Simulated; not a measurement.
# What LaN (model cell, started as CsCl type) distorts into

Which phase does LaN (model cell, started as CsCl type) fall into along its unstable mode, and how much energy does it gain?

Calculated with an electronic-structure code; DFT PBEsol, scalar-relativistic, plane waves, PAW.

The structure was built from a prototype and need not be the compound's stable phase.

### Step 1. The structure

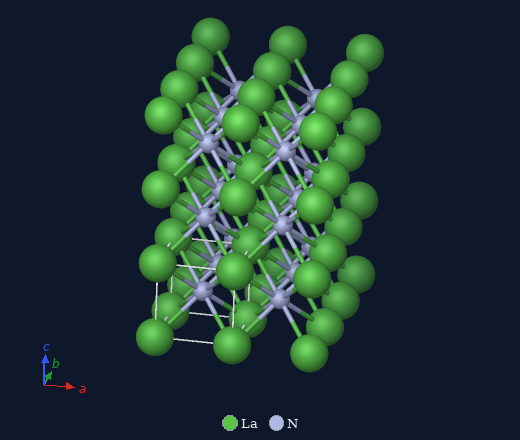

Start, viewed slightly off an axis; lanthanum green, nitrogen light blue. 2×3×3 cells are drawn. Some periodic images of atoms are drawn too.

### Step 2. Response at finite wavevector

The cell comes from relaxations at this level that are not shown. Stability and thermal properties need the whole zone. Linear response on a 4×4×4 q mesh gives force constants as far as a supercell of that size would.

The input, input.yaml:

```yaml
crystal:
  lattice:
    - [3.1239275038, 0.0, 0.0]
    - [0.0, 3.1239275038, 0.0]
    - [0.0, 0.0, 3.1239275038]
  atoms:
    - { symbol: La, position: [0.0, 0.0, 0.0] }
    - { symbol: "N", position: [0.5, 0.5, 0.5] }
kpoints:
  mp_grid: { grid: [12, 12, 12] }
hamiltonian:
  xc: pbesol
scf:
  occupations: { method: methfessel_paxton, width: 0.15 }
output:
  eigenvalues: true
phonons:
  method: dfpt
  qmesh: [4, 4, 4]
  temperatures: { t_max: 1000, t_step: 50 }
  qpath:
    path:
      - [[0.0, 0.0, 0.0], [0.0, 0.5, 0.0], [0.5, 0.5, 0.0], [0.0, 0.0, 0.0], [0.5, 0.5, 0.5], [0.0, 0.5, 0.0]]
      - [[0.5, 0.5, 0.5], [0.5, 0.5, 0.0]]
    npoints: 10
```

Launch:

```
$ dft run input.yaml --threads 4 --pin off --max-ram 7168MiB --backend cpu --events-out ev --progress --plain --runs-dir out
```

Numbers of over 12 decimals in the logs are rounded to 6 here.

Log:

```text
Engine: dft, aarch64-unknown-linux-gnu
Pseudopotentials: kind: paw
Pseudopotential: La, paw, valence charge 11, recommended cutoff 420 eV (normal), La.paw
Pseudopotential: N, paw, valence charge 5, recommended cutoff 420 eV (normal), N.paw
Functional definition: PBEsol
  exchange = pbesol_x
  correlation = pbesol_c
Crystal: 2 atoms, lattice volume = 30.486 Å³
Basis set: ecut = 420 eV, 619 PW (Γ), exchange–correlation on 48×48×48 points (8 copies of the dense FFT grid, shifted against one another)
Bands: 12, of which v1, the nominal top of the filled ones, is band 8 counted from 1 (7 counted from 0)
Symmetry: 48 space group operations
k-points: 84 of 1728
Non-local potential: La, projectors of the file, l = 0: 3, l = 1: 2, l = 2: 2, l = 3: 3
Non-local potential: N, projectors of the file, l = 0: 2, l = 1: 2, l = 2: 1
PAW form: soft (Blöchl's): semilocal exchange-correlation on the pseudo side does not see the compensation charge
PAW frozen core: La, regenerated for the run's functional, and the local potential with it (the file was generated under x = pbe(κ = 0.804, μ = 0.219515), c = pbe(β = 0.066725))
PAW frozen core: N, regenerated for the run's functional, and the local potential with it (the file was generated under x = pbe(κ = 0.804, μ = 0.219515), c = pbe(β = 0.066725))
PAW one-centre angular grid: La, 590 points (default); XC on 64 Gauss nodes
PAW one-centre angular grid: N, 110 points (default); XC on 64 Gauss nodes
Initial density: superposition of atomic densities (neutral atoms: chi_scale 0, normalization atom), corrected by the library's trained network
Initial wavefunctions: pseudopotential atomic-orbital guess
Functional: x = pbesol(κ = 0.804, μ = 0.123457), c = pbesol(β = 0.046)
SCF iter   1: F=—  HF=-6541.477024 eV  |F-HF|=—  |Δ(HF+E_count)|=         —  Δρ=1.12e-2  dr2=3.26e-2  ethr=1.77e-3  ⟨swp⟩=3.6  Hψ=4404  notcnv=0
preconditioner: auto → none  [metal: Δε(μ)=0.091 eV  Ē_g=11.782 eV  σ=0.150 eV  W_gap=0.46  n_scr=6 (ndim 8)  ℏωp=25.2 eV  f_vac=0.000  D(μ)=0.34/eV (n_scr^D=0)  sad-step TF]
SCF iter   2: F=—  HF=-6541.471891 eV  |F-HF|=—  |Δ(HF+E_count)|=   5.13e-3  S|Δr|=    0.00e0  Δρ=4.63e-3  dr2=4.78e-3  ethr=2.04e-4  ⟨swp⟩=1.0  Hψ=1691  notcnv=0
SCF iter   3: F=—  HF=-6541.471225 eV  |F-HF|=—  |Δ(HF+E_count)|=   6.66e-4  S|Δr|=    0.00e0  Δρ=1.03e-3  dr2=2.92e-4  ethr=2.99e-5  ⟨swp⟩=2.1  Hψ=1340  notcnv=0
SCF iter   4: F=—  HF=-6541.471186 eV  |F-HF|=—  |Δ(HF+E_count)|=   3.95e-5  S|Δr|=    0.00e0  Δρ=1.19e-4  dr2=2.85e-6  ethr=1.82e-6  ⟨swp⟩=2.0  Hψ=1582  notcnv=0
SCF iter   5: F=—  HF=-6541.471185 eV  |F-HF|=—  |Δ(HF+E_count)|=   5.32e-7  S|Δr|=    0.00e0  Δρ=1.74e-5  dr2=3.72e-8  ethr=1.78e-8  ⟨swp⟩=2.3  Hψ=1425  notcnv=0
SCF iter   6: F=—  HF=-6541.471185 eV  |F-HF|=—  |Δ(HF+E_count)|=   5.03e-7  S|Δr|=    0.00e0  Δρ=2.84e-6  dr2=1.48e-9  ethr=2.32e-10  ⟨swp⟩=2.4  Hψ=1654  notcnv=0
SCF iter   7: F=-6541.471185 eV  HF=-6541.471185 eV  |F-HF|=1.82e-12  |Δ(HF+E_count)|=  1.40e-10  S|Δr|=    0.00e0  Δρ=2.41e-7  dr2=4.75e-12  ethr=1.00e-12  ⟨swp⟩=5.5  Hψ=4885  notcnv=0
SCF 1 converged in 7 iterations: F = -6541.471185 eV  dr2 = 4.75e-12
  greatest PAW one-centre occupation: 0.971 electrons in one spin orbital (limit 2), on the La atom at site 0 (counted from 0), in its partial waves of l = 0
Initial density: read from a saved state, or passed on in memory by an earlier SCF of this step, an earlier step, the calling program or the single point that the run made first
iter 1 solved again at ethr=4.64e-8 eV; its pass at ethr=3.10e-3 eV (dr2=7.42e-6 eV) is discarded
SCF iter   1: F=—  HF=-6541.471185 eV  |F-HF|=—  |Δ(HF+E_count)|=         —  Δρ=2.83e-7  dr2=1.63e-11  ethr=4.64e-8  ⟨swp⟩=3.0  Hψ=7793  notcnv=0
eigensolver tolerance schedule: the retry pair's looser diagonalisation over-reported the residual by 455180.25 of it (diagonalisation noise at an unbounded share of the residual, at the tolerance the schedule requests for it); recorded, not acted on — ethr = c·dr2/N_el stays at c = 1.0e-1
preconditioner: auto → none  [insulator: Δε(μ)=0.136 eV  Ē_g=11.830 eV  σ=0.150 eV  W_gap=0.65  n_scr=6 (ndim 8)  ℏωp=25.2 eV  f_vac=0.000  D(μ)=0.27/eV (n_scr^D=0)  ε∞_Penn≈5.5]
SCF iter   2: F=—  HF=-6541.471185 eV  |F-HF|=—  |Δ(HF+E_count)|=   3.54e-7  S|Δr|=    0.00e0  Δρ=3.14e-7  dr2=1.08e-11  ethr=1.00e-12  ⟨swp⟩=3.0  Hψ=2355  notcnv=0
SCF iter   3: F=-6541.471185 eV  HF=-6541.471185 eV  |F-HF|=9.09e-13  |Δ(HF+E_count)|=  1.82e-12  S|Δr|=    0.00e0  Δρ=2.15e-7  dr2=4.05e-12  ethr=1.00e-12  ⟨swp⟩=2.0  Hψ=2000  notcnv=0
SCF 2 converged in 3 iterations: F = -6541.471185 eV  dr2 = 4.05e-12
phonons: the bands overlap, so this run is a metal and interpolates without the dipole-dipole term. If the crystal is really an insulator or semiconductor, its LO-TO splitting is missing
NSCF: frozen V_eff on 84 k-points
WARN: eigensolver did not converge in 2 slots of this pass, the one above among them; of largest residual over every band (k=22): 1 band(s) unlocked (lowest unlocked band 11, counted from 0; max residual 1.02e-3 eV among the unlocked bands, 1.02e-3 eV over every band); of lowest unlocked band (k=22): band 11
NSCF: frozen V_eff on 196 k-points
DFPT response loops at q = (0, 0, 0) (fractional): preconditioner auto → Kerker (q_TF=auto, 2.450 Å⁻¹) (partly filled bands, converged f_vac=0.000); β = 1.00, the filter's whole step (`scf.mixing.beta` (0.50) is not read by the response loops under this deck's `scf.mixing.preconditioner`; to damp them name `kerker` or `kerker_dos`, under which they read `scf.mixing.beta`, and type it under 1.00, their step now; both keys bind the ground state too); Broyden in place of MSR1
NSCF: frozen V_eff on 1176 k-points
DFPT response loops at q = (0, 0, 0.25) (fractional): mixed as the last ones told, above
NSCF: frozen V_eff on 686 k-points
DFPT response loops at q = (0, 0, -0.5) (fractional): mixed as the last ones told, above
NSCF: frozen V_eff on 2016 k-points
DFPT response loops at q = (0, 0.25, 0.25) (fractional): mixed as the last ones told, above
NSCF: frozen V_eff on 1176 k-points
DFPT response loops at q = (0, 0.25, -0.5) (fractional): mixed as the last ones told, above
NSCF: frozen V_eff on 686 k-points
DFPT response loops at q = (0, -0.5, -0.5) (fractional): mixed as the last ones told, above
NSCF: frozen V_eff on 1872 k-points
DFPT response loops at q = (0.25, 0.25, 0.25) (fractional): mixed as the last ones told, above
NSCF: frozen V_eff on 2016 k-points
DFPT response loops at q = (0.25, 0.25, -0.5) (fractional): mixed as the last ones told, above
NSCF: frozen V_eff on 1176 k-points
DFPT response loops at q = (0.25, -0.5, -0.5) (fractional): mixed as the last ones told, above
NSCF: frozen V_eff on 392 k-points
DFPT response loops at q = (-0.5, -0.5, -0.5) (fractional): mixed as the last ones told, above
SCF converged after 7 iterations
Stability not checked: this state was not tested for a lower state beside it, because cold or Methfessel-Paxton smearing, or corrected tetrahedra, fill the levels in a way that the test cannot read (fill_not_monotonic; see scf.lower_state_search)
Free energy (F): -6541.471185 eV
Harris-Foulkes:  -6541.471185 eV  (|F-HF|=1.82e-12)
Internal energy: -6541.472608 eV  (E = F + TS)
E sigma→0 (E₀):  -6541.471540 eV
Entropy (-TS):   0.001424 eV (0.712 meV/atom)
Fermi energy:    14.921077 eV
--- Per-component energies (eV) ---
  E_band       = 50.975435
  E_kinetic    = 323.447248
  E_local      = -293.873243  (includes V_loc(G=0)·N_el)
  E_nonlocal   = 145.008430
  E_hartree    = 93.558114
  E_xc         = -199.423980
  E_vxc        = -225.376360  (∫ρ·V_xc dr)
  E_paw        = -5452.353808  (= ΣΔE_a)
  E_vpaw       = -85.346963  (= ΣTr[D̂ρ^β])
  E_aug_tail   = 0.000086  (compensation charges beyond the density's cutoff)
  E_ewald      = -1158.033062
  E_core_change = 0.197608  (= ΣΔE_core)
  E_smearing   = 0.001424  (= −TS)
  E_closure    = 0.000000  (closes the sum)
  Σ components = -6541.471185   (vs F -6541.471185, Δ=0.00e0)
--- Band table (eV; the first three rows and the last of 84) ---
  k-point 0: bands = [... 4 lower, 2.5509, 14.2705, 14.2705, 15.1919, 15.1919, 15.1919, 18.2660, 18.2660]
  k-point 1: bands = [... 4 lower, 2.8653, 14.3280, 14.3415, 15.1119, 15.1119, 15.1761, 18.2300, 18.2748]
  k-point 2: bands = [... 4 lower, 3.4030, 13.8504, 14.4947, 14.8840, 14.8840, 15.8660, 18.1218, 18.3019]
  k-point 83: bands = [... 4 lower, 3.5976, 10.4495, 10.4495, 10.4495, 18.4435, 18.4435, 18.4435, 18.9011]
--- Phonons (Γ-DFPT): 2 representative perturbations + reference (Σ response iterations 6) ---
  ASR residual: 3.470e-4 → 0.000e0 eV/Å²; symmetrization residual: 1.331e-7 eV/Å²
  ASR residual per site (eV/Å²): 3.47e-4 3.62e-5
  Γ frequencies (cm⁻¹): -287.42 -287.42 -287.42 0.00 0.00 0.00
--- Phonons (arbitrary-q DFPT): 10 irreducible q on the 4×4×4 mesh ---
  q = [0.0000, 0.0000, 0.0000] (star 1, of the zone-centre solve; hermiticity 6.89e-8, symmetrization 8.72e-13): -287.42 -287.42 -287.42 -0.00 -0.00 0.00
  q = [0.0000, 0.0000, 0.2500] (star 6, 4 solved perturbations in 1848 linear systems a pass and spin channel, the states on 588 of 1728 k-point pairs; hermiticity 4.21e-8, symmetrization 1.85e-13): -136.86 -136.86 42.68 42.68 130.88 403.73
  q = [0.0000, 0.0000, -0.5000] (star 3, 4 solved perturbations in 1078 linear systems a pass and spin channel, the states on 343 of 1728 k-point pairs; hermiticity 3.49e-14, symmetrization 5.13e-14): -105.11 -105.11 161.51 163.82 163.82 494.83
  q = [0.0000, 0.2500, 0.2500] (star 12, 4 solved perturbations in 3108 linear systems a pass and spin channel, the states on 1008 of 1728 k-point pairs; hermiticity 7.81e-8, symmetrization 6.46e-14): -116.73 22.73 92.86 109.48 270.23 413.46
  q = [0.0000, 0.2500, -0.5000] (star 12, 6 solved perturbations on 588 of 1728 k-point pairs; hermiticity 4.90e-8, symmetrization 6.95e-15): -118.39 73.76 94.62 148.16 304.56 441.68
  q = [0.0000, -0.5000, -0.5000] (star 3, 4 solved perturbations in 1078 linear systems a pass and spin channel, the states on 343 of 1728 k-point pairs; hermiticity 9.01e-9, symmetrization 1.92e-14): -126.01 -95.39 132.91 132.91 371.56 371.56
  q = [0.2500, 0.2500, 0.2500] (star 8, 2 solved perturbations on 936 of 1728 k-point pairs; hermiticity 9.71e-8, symmetrization 1.34e-13): 74.56 81.21 81.21 293.23 293.23 380.62
  q = [0.2500, 0.2500, -0.5000] (star 12, 4 solved perturbations in 3108 linear systems a pass and spin channel, the states on 1008 of 1728 k-point pairs; hermiticity 2.61e-8, symmetrization 1.37e-13): 27.53 69.71 132.10 276.91 320.80 410.98
  q = [0.2500, -0.5000, -0.5000] (star 6, 4 solved perturbations in 1848 linear systems a pass and spin channel, the states on 588 of 1728 k-point pairs; hermiticity 2.45e-8, symmetrization 1.08e-13): 29.01 117.24 117.24 291.77 378.76 378.76
  q = [-0.5000, -0.5000, -0.5000] (star 1, 2 solved perturbations on 196 of 1728 k-point pairs; hermiticity 1.90e-13, symmetrization 9.88e-13): 105.91 105.91 105.91 395.48 395.48 395.48
  sum rule: each row above includes the acoustic sum rule's correction from the zone centre's row sums; it moved no ω² by more than (0.84 cm⁻¹)²
  mesh force constants: q→R imaginary residual 4.88e-19; ASR residual 3.470e-4 → 0.000e0 eV/Å²; symmetrization residual 6.217e-15 eV/Å²
  interpolated dispersion: 62 rows × 6 modes
  density of states and harmonic sums: on the 20×20×20 q-mesh, interpolated from the force constants of a 4×4×4 supercell (no non-analytic term)
  largest difference from the sums on the solved wave vectors: F 1.10e-1 eV, S 1.39e-4 and C_V 3.91e-5 eV/K
  zero-point energy: 0.065076 eV/cell   skipped modes (ω ≤ 0): 361, of them read as no rigid motion or as one in doubt: 358 (1.181e0 modes/cell left out, lowest -287.42 cm⁻¹)   left out of the sums: 1.97e-1 of the cell's modes: C_V's classical limit lies that fraction below 3 k_B per atom; for a crystal, a wire or a layer, F and S can be off by more, and a phonons.interpolated_qmesh denser along its periods is the remedy for the sampling
```

The job ended after 4.6 min (4 threads of Arm Neoverse N1, shared host; peak memory 1.4 GiB).

Numbers from this step:

| Property | Result |
| --- | --- |
| volume per atom | 15.24 Å³ |
| gap on the k-mesh | 0 eV |
| sum-rule residual before enforcement | 3.47e-4 eV/Å² |
| lowest frequency on the path | -287.4 cm⁻¹ |
| point group | m-3m |
| highest frequency on the path or at a solved wavevector | 494.8 cm⁻¹ |
| highest optical mode at the zone centre (no LO-TO term) | -287.4 cm⁻¹ |
| lowest optical zone-centre mode | -287.4 cm⁻¹ |
| lowest mode on the q mesh (acoustic modes at Γ apart) | -287.4 cm⁻¹ |

Frequencies (cm⁻¹) solved at each irreducible wavevector; negative means imaginary. Frequencies by wavevector, by row:

| q in reciprocal lattice units | star | mode 1 | mode 2 | mode 3 | mode 4 | mode 5 | mode 6 |
| --- | --- | --- | --- | --- | --- | --- | --- |
| 0 0 0 | 1 | -287.4 | -287.4 | -287.4 | 0 | 0 | 0 |
| 0 0 0.25 | 6 | -136.9 | -136.9 | 42.7 | 42.7 | 130.9 | 403.7 |
| 0 0 -0.5 | 3 | -105.1 | -105.1 | 161.5 | 163.8 | 163.8 | 494.8 |
| 0 0.25 0.25 | 12 | -116.7 | 22.7 | 92.9 | 109.5 | 270.2 | 413.5 |
| 0 0.25 -0.5 | 12 | -118.4 | 73.8 | 94.6 | 148.2 | 304.6 | 441.7 |
| 0 -0.5 -0.5 | 3 | -126 | -95.4 | 132.9 | 132.9 | 371.6 | 371.6 |
| 0.25 0.25 0.25 | 8 | 74.6 | 81.2 | 81.2 | 293.2 | 293.2 | 380.6 |
| 0.25 0.25 -0.5 | 12 | 27.5 | 69.7 | 132.1 | 276.9 | 320.8 | 411 |
| 0.25 -0.5 -0.5 | 6 | 29 | 117.2 | 117.2 | 291.8 | 378.8 | 378.8 |
| -0.5 -0.5 -0.5 | 1 | 105.9 | 105.9 | 105.9 | 395.5 | 395.5 | 395.5 |

Interpolated from a 4×4×4 q mesh. The phonon branches at the labelled points (cm⁻¹):

| point | branch 1 | branch 2 | branch 3 | branch 4 | branch 5 | branch 6 |
| --- | --- | --- | --- | --- | --- | --- |
| Γ | -287 | -287 | -287 | 0 | 0 | 0 |
| X | -105 | -105 | 162 | 164 | 164 | 495 |
| M | -126 | -95 | 133 | 133 | 372 | 372 |
| Γ | -287 | -287 | -287 | 0 | 0 | 0 |
| R | 106 | 106 | 106 | 396 | 396 | 396 |
| X | -105 | -105 | 162 | 164 | 164 | 495 |
| jump to R | 106 | 106 | 106 | 396 | 396 | 396 |
| M | -126 | -95 | 133 | 133 | 372 | 372 |

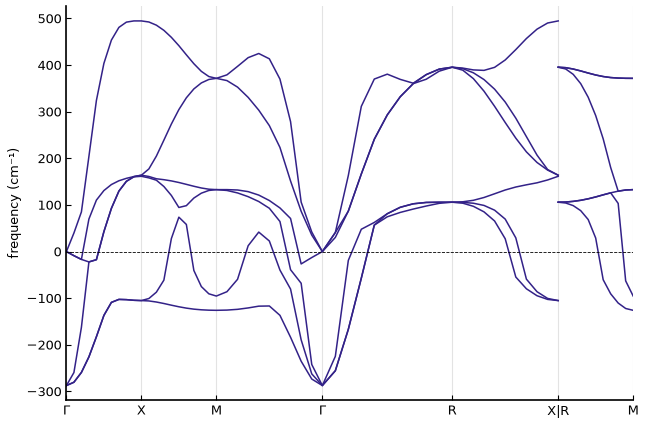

Phonon branches along the path.

Symmetry leaves 10 wavevectors to solve. The lowest mode among them, the acoustic zeros apart, lies at Γ and is imaginary, 287.4i cm⁻¹, so the energy falls along it.

### Step 3. The mode frozen in, largest atomic shift 0 Å

The mode followed lies at Γ with frequency 287.4i cm⁻¹ and is 3-fold degenerate, the softest among the wavevectors solved. At small amplitude the distorted cell has space group no. 99 by a symmetry search on the positions. The undistorted cell that holds it gives the zero of energy on the same k mesh.

input.yaml, the sections that differ from step 2:

```yaml
output:
  forces: true
  stress: true
  eigenvalues: true
# crystal, kpoints, hamiltonian, scf: as in step 2
# phonons: removed
```

Log:

```text
[...]
Crystal: 2 atoms, lattice volume = 30.486 Å³
Basis set: ecut = 420 eV, 619 PW (Γ), exchange–correlation on 48×48×48 points (8 copies of the dense FFT grid, shifted against one another)
Bands: 12, of which v1, the nominal top of the filled ones, is band 8 counted from 1 (7 counted from 0)
Symmetry: 48 space group operations
[...]
k-points: 84 of 1728
[...]
--- Band table (eV; the first three rows and the last of 84) ---
  k-point 0: bands = [... 4 lower, 2.5509, 14.2705, 14.2705, 15.1918, 15.1918, 15.1918, 18.2660, 18.2660]
  k-point 1: bands = [... 4 lower, 2.8653, 14.3280, 14.3415, 15.1119, 15.1119, 15.1761, 18.2300, 18.2748]
  k-point 2: bands = [... 4 lower, 3.4030, 13.8504, 14.4947, 14.8840, 14.8840, 15.8660, 18.1218, 18.3019]
  k-point 83: bands = [... 4 lower, 3.5975, 10.4494, 10.4494, 10.4494, 18.4435, 18.4435, 18.4435, 18.9011]
[key lines of the parts left out:]
SCF converged after 6 iterations
Free energy (F): -6541.471185 eV
Fermi energy:    14.921066 eV
P = ⅓ Tr σ = 0.0057 GPa (0.057 kbar)
```

The job ended after 1.1 s (4 threads; peak memory 0.33 GiB; 3.6 s of CPU time).

This step gave:

```
pressure                         : 0.005674 GPa
energy from the undistorted cell : 0 meV/atom
```

The run ends at a pressure of 0.01 GPa.

### Step 4. The mode frozen in, largest atomic shift 0.32 Å

The atoms are moved along the unstable eigenvector, the largest shift by 0.32 Å, with the cell fixed.

input.yaml, the sections that differ from step 3:

```yaml
crystal:
  lattice:
    - [3.1239275038, 0.0, 0.0]
    - [0.0, 3.1239275038, 0.0]
    - [0.0, 0.0, 3.1239275038]
  atoms:
    - { symbol: La, position: [0.0, -0.0103293933, 0.0] }
    - { symbol: "N", position: [0.5, 0.6024351556, 0.5] }
# kpoints, hamiltonian, scf, output: as in step 3
```

Log:

```text
[...]
Crystal: 2 atoms, lattice volume = 30.486 Å³
Basis set: ecut = 420 eV, 619 PW (Γ), exchange–correlation on 48×48×48 points (8 copies of the dense FFT grid, shifted against one another)
Bands: 12, of which v1, the nominal top of the filled ones, is band 8 counted from 1 (7 counted from 0)
Symmetry: 8 space group operations
[...]
k-points: 196 of 1728 (time reversal used)
[...]
--- Band table (eV; the first three rows and the last of 196) ---
  k-point 0: bands = [... 4 lower, 2.8559, 12.9948, 14.2877, 15.0563, 15.0563, 16.6947, 18.3494, 18.3494]
  k-point 1: bands = [... 4 lower, 3.1482, 13.0708, 14.3233, 14.9513, 15.0435, 16.6369, 18.3148, 18.3601]
  k-point 2: bands = [... 4 lower, 3.6673, 13.2112, 13.8737, 14.6614, 15.6453, 16.5014, 18.2229, 18.3870]
  k-point 195: bands = [... 4 lower, 3.2401, 10.6000, 10.6000, 10.6960, 18.5316, 18.5493, 18.5493, 18.9413]
[key lines of the parts left out:]
SCF converged after 6 iterations
Free energy (F): -6541.519574 eV
Fermi energy:    14.902443 eV
P = ⅓ Tr σ = 4.3906 GPa (43.906 kbar)
```

It took 3.1 s on 4 threads; peak memory 0.4 GiB.

This step gave:

```
pressure                         : 4.391 GPa
energy from the undistorted cell : -24.20 meV/atom
```

The energy, extrapolated to zero smearing, is -24.20 meV/atom against the undistorted cell.

The run ends at a pressure of 4.39 GPa, with forces up to 0.12 eV/Å.

### Step 5. Energy along the mode, all amplitudes (two of the runs are shown above)

An imaginary frequency means negative curvature, so the energy should fall and then rise again as anharmonic terms take over.

Numbers from this step:

* depth at the lowest point sampled: 24.20 meV/atom
* largest atomic shift at that point: 0.32 Å

The energy from the parent by largest atomic shift:

| largest atomic shift (Å) | energy from the parent (meV/atom) |
| --- | --- |
| 0.000 | 0 |
| 0.040 | -1.76 |
| 0.080 | -6.02 |
| 0.140 | -14.2 |
| 0.220 | -22.9 |
| 0.320 | -24.2 |
| 0.450 | -0.527 |
| 0.600 | 73.7 |

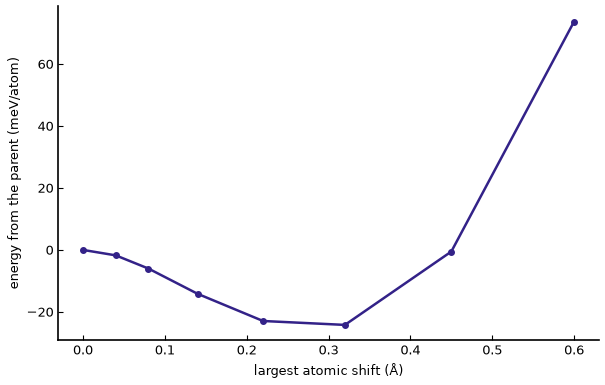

Energy from the parent, plotted against largest atomic shift.

Displacement at unit largest shift by atom:

| atom | x (Å) | y (Å) | z (Å) | size |
| --- | --- | --- | --- | --- |
| La1 | 0.00 | -0.10 | 0.00 | 0.10 |
| N2 | 0.00 | 1.00 | 0.00 | 1.00 |

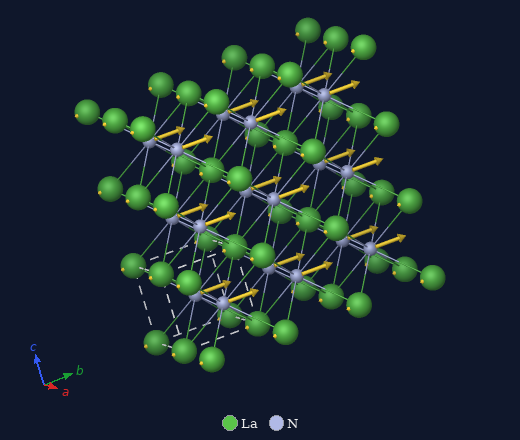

Displacement at unit largest shift as arrows, the longest 1 Å. 2×3×3 cells are drawn. Some periodic images of atoms are drawn too.

The lowest of the steps tried is at 0.32 Å, 24.2 meV/atom below the parent; the bottom of the well need not coincide with a step.

(Part 1 of 2 ends here.)

[Logs are printed without paths, hosts, clocks, repeated set-up lines and the standing remarks that a program may print on its own settings, such as how far it seeks lower states.]

[Hosts, paths, dates, database ids (printed as entryN), source tags and the programs' standing remarks are cut or masked in the printed files.]
